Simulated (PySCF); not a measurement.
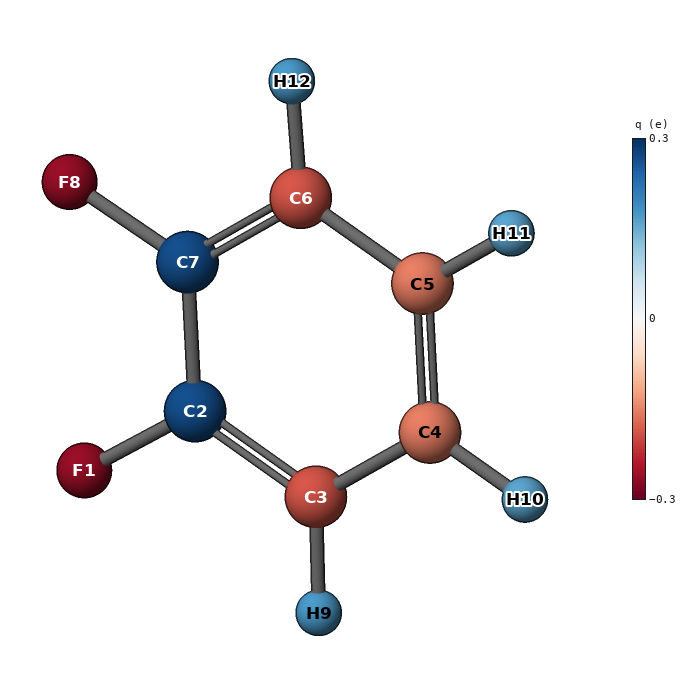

Atoms are coloured by their IAO charges. The computed structure is the end point of a PBE0-D3(BJ)/def2-TZVP optimisation. No frequency run is at hand to confirm it as a minimum. Properties computed with PBE0/pcSseg-2, gas phase (PySCF 2.14.0).

Which atom carries the highest charge (most positive or least negative)?

C2, C7 (0.27 e).

And the lowest?

F1, F8 (−0.26 e).

List the IAO charges.

```
atom  value (e)
  F1      −0.26
  C2       0.27
  C3      −0.19
  C4      −0.15
  C5      −0.16
  C6      −0.19
  C7       0.27
  F8      −0.26
  H9       0.17
 H10       0.16
 H11       0.16
 H12       0.17
```

Time and hardware: the PBE0/pcSseg-2 NMR shielding run behind this took 69 s of wall time on 2 threads of Intel Xeon Platinum 8375C. Shared host.
